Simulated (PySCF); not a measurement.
# Geometry relaxation, with input and output: SnH₃F

System: SnH₃F.
Method: RKS PBE0-D4/def2-TZVP, density fitting (PySCF 2.14.0).

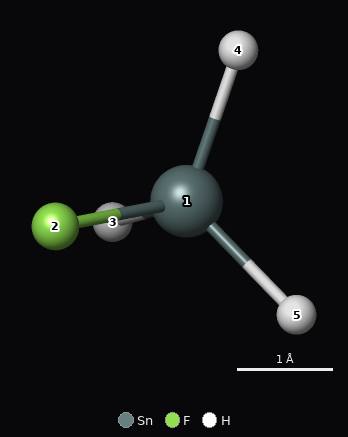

*The input geometry (ball-and-stick view, seen at a tilt; atoms are numbered from 1 in the order of the input). Sticks mark near contacts.*

Bond lengths as drawn: F–Sn 1.93 Å and H–Sn 1.70 Å.

Input
```python
import json, numpy as np
from pyscf import gto, scf, dft, mp, cc
EV, BOHR = 27.211386245988, 0.529177210903
mol = gto.M(atom="""
Sn -0.986076 0.042999 -0.233012
F 0.323378 1.358732 0.288579
H -0.264031 -0.803700 -1.518939
H -1.225889 -0.897207 1.163427
H -2.344773 0.958224 -0.690049
""", basis="def2-tzvp", ecp={"Sn": "def2-svp"}, charge=0, spin=0, max_memory=7225, verbose=0)
def mean_field(mol, dm=None):
    mf = dft.RKS(mol, xc="pbe0").density_fit()
    mf.conv_tol = 1e-9; mf.grids.level = 4
    mf.kernel(dm0=dm)
    if not mf.converged: mf = mf.newton().run(mf.mo_coeff, mf.mo_occ)
    assert mf.converged
    return mf
def d4(mol):
    from pyscf.dispersion.dftd4 import DFTD4Dispersion
    real = gto.M(atom=[(mol.atom_pure_symbol(i), mol.atom_coord(i)) for i in range(5)], unit='B', charge=mol.charge, spin=None, basis='def2-svp', verbose=0)
    r = DFTD4Dispersion(real, xc="pbe0", atm=True).get_dispersion(grad=True); return r["energy"], r["gradient"]
def energy_and_gradient(mol, dm=None):
    mf = mean_field(mol, dm); e, g = d4(mol)
    return mf, (mf.e_tot + e) * EV, (mf.nuc_grad_method().kernel()[:5] + g) * EV / BOHR
out = {}
# rational-function steps on a BFGS-updated Hessian; the first Hessian (eV/A^2) comes from GFN2-xTB
H = np.load("h0.npy"); x = mol.atom_coords(unit="A").ravel(); dm = old = None; trust = 0.2; steps = []
for it in range(90):
    mol.set_geom_(x.reshape(-1, 3), unit="A"); mf, e, g = energy_and_gradient(mol, dm); g = g.ravel(); dm = mf.make_rdm1()
    print(f"relax step {it + 1}: E = {e:.6f} eV, largest force component {abs(g).max():.4f} eV/A", flush=True); steps.append([e, x.reshape(-1, 3).tolist(), (-g).reshape(-1, 3).tolist()])
    if abs(g).max() < 0.008: out['converged'] = True; break
    if old is not None:
        s, z = x - old[0], g - old[1]
        if s @ z > 1e-8: H = H + np.outer(z, z) / (s @ z) - np.outer(H @ s, H @ s) / (s @ H @ s)
        trust = max(0.03, trust / 2) if e > old[2] + 1e-4 else min(0.35, trust * 1.3)
    w, V = np.linalg.eigh(H); w = np.maximum(abs(w), 0.08); f = V.T @ g; M = np.diag(np.append(w, 0.0)); M[-1, :-1] = M[:-1, -1] = f
    dx = V @ (-f / (w - np.linalg.eigvalsh(M)[0])); big = np.linalg.norm(dx.reshape(-1, 3), axis=1).max(); dx *= min(1, trust / big)
    old = (x, g, e); x = x + dx
out.update(energy=e, forces=steps[-1][2], positions=steps[-1][1], steps=steps)
out['s2'] = mf.spin_square()[0]; out['nelec'] = mol.nelec
print(f"Total energy {out['energy']:.6f} eV, <S^2> {out['s2']:.4f}")
json.dump(out, open("out.json", "w"), default=float)
```

Hardware: 4 threads of INTEL XEON PLATINUM @ 2.10GHz, 23 GiB of memory available, shared host.

Launched with:
```bash
OMP_NUM_THREADS=4 python run.py
```

The program's output
```
relax step 1: E = -8596.135266 eV, largest force component 0.0602 eV/A
relax step 2: E = -8596.135296 eV, largest force component 0.0467 eV/A
relax step 3: E = -8596.135406 eV, largest force component 0.0201 eV/A
relax step 4: E = -8596.135414 eV, largest force component 0.0188 eV/A
relax step 5: E = -8596.135421 eV, largest force component 0.0126 eV/A
relax step 6: E = -8596.135428 eV, largest force component 0.0043 eV/A
```

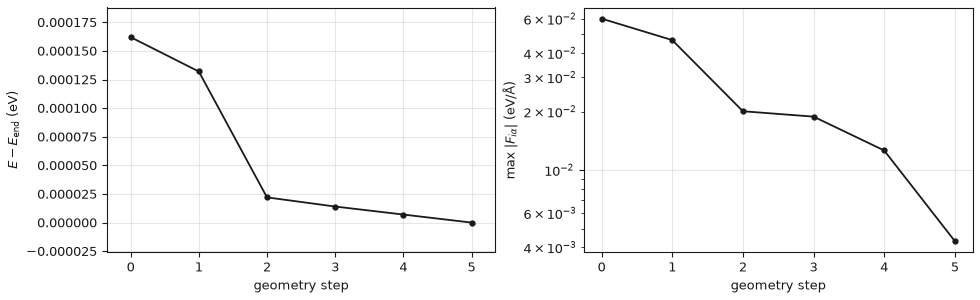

*Progress of the relaxation, step by step (the first geometry is step 0 here and step 1 in the log).*

Over 5 geometry steps the energy falls by next to nothing (0.0 eV). The largest force component goes from 0.06 to 0.0043 eV/Å. The largest moves after the best rigid fit, 0.004 Å, are those of F2 and H5. By element the largest moves are F 0.004 Å, H 0.004 Å, Sn 0.003 Å. (Atoms are counted from 1 in the order of the input.)

```
Total energy -8596.135428 eV, <S^2> 0.0000
```

Trajectory as extended XYZ (Å, eV, eV/Å), 6 frames, from step=1 to step=6
```
5
Properties=species:S:1:pos:R:3:forces:R:3 step=1 energy=-8596.13527
Sn   -0.9861    0.0430   -0.2330    0.0363   0.0602   0.0213
F     0.3234    1.3587    0.2886   -0.0312  -0.0449  -0.0194
H    -0.2640   -0.8037   -1.5189    0.0000  -0.0021   0.0019
H    -1.2259   -0.8972    1.1634   -0.0049  -0.0067  -0.0044
H    -2.3448    0.9582   -0.6900   -0.0052  -0.0123  -0.0015
5
Properties=species:S:1:pos:R:3:forces:R:3 step=2 energy=-8596.13530
Sn   -0.9976    0.0332   -0.2368   -0.0413  -0.0425  -0.0153
F     0.3159    1.3388    0.2798    0.0385   0.0467   0.0198
H    -0.2765   -0.8147   -1.5214    0.0027  -0.0103  -0.0129
H    -1.2413   -0.9110    1.1559   -0.0020  -0.0043   0.0073
H    -2.3598    0.9421   -0.6947   -0.0037   0.0054  -0.0008
5
Properties=species:S:1:pos:R:3:forces:R:3 step=3 energy=-8596.13541
Sn   -1.0077    0.0240   -0.2404   -0.0086  -0.0201  -0.0070
F     0.3065    1.3319    0.2781   -0.0033   0.0029   0.0019
H    -0.2865   -0.8254   -1.5262   -0.0053   0.0053   0.0069
H    -1.2525   -0.9219    1.1525    0.0026   0.0075  -0.0067
H    -2.3711    0.9326   -0.6986    0.0089  -0.0007   0.0030
5
Properties=species:S:1:pos:R:3:forces:R:3 step=4 energy=-8596.13541
Sn   -1.0215    0.0103   -0.2457    0.0188   0.0136   0.0045
F     0.2888    1.3228    0.2758   -0.0137  -0.0180  -0.0079
H    -0.2990   -0.8374   -1.5310   -0.0001   0.0012   0.0012
H    -1.2644   -0.9337    1.1475   -0.0017  -0.0043   0.0034
H    -2.3825    0.9204   -0.7034   -0.0086   0.0020  -0.0036
5
Properties=species:S:1:pos:R:3:forces:R:3 step=5 energy=-8596.13542
Sn   -1.0335   -0.0019   -0.2505    0.0091   0.0126   0.0046
F     0.2769    1.3102    0.2707   -0.0092  -0.0124  -0.0053
H    -0.3105   -0.8489   -1.5358   -0.0011  -0.0005   0.0005
H    -1.2761   -0.9457    1.1432   -0.0017  -0.0021  -0.0010
H    -2.3948    0.9088   -0.7084   -0.0023  -0.0031  -0.0011
5
Properties=species:S:1:pos:R:3:forces:R:3 step=6 energy=-8596.13543
Sn   -1.0467   -0.0149   -0.2557   -0.0043  -0.0033  -0.0013
F     0.2648    1.2953    0.2644    0.0006   0.0015   0.0007
H    -0.3239   -0.8622   -1.5410   -0.0013  -0.0014  -0.0005
H    -1.2899   -0.9594    1.1376   -0.0009  -0.0004  -0.0013
H    -2.4087    0.8948   -0.7139    0.0005  -0.0017   0.0002
```

Results in brief

- outcome: converged
- total energy: −8596.1354 eV
- largest force (length of the vector) at the end: 0.006 eV/Å
- wall time: 18 s (CPU time 59 s)
- peak memory: 0.97 GiB

Hardware: 4 threads of Intel Xeon Platinum 8581C. The machine was shared with other jobs.
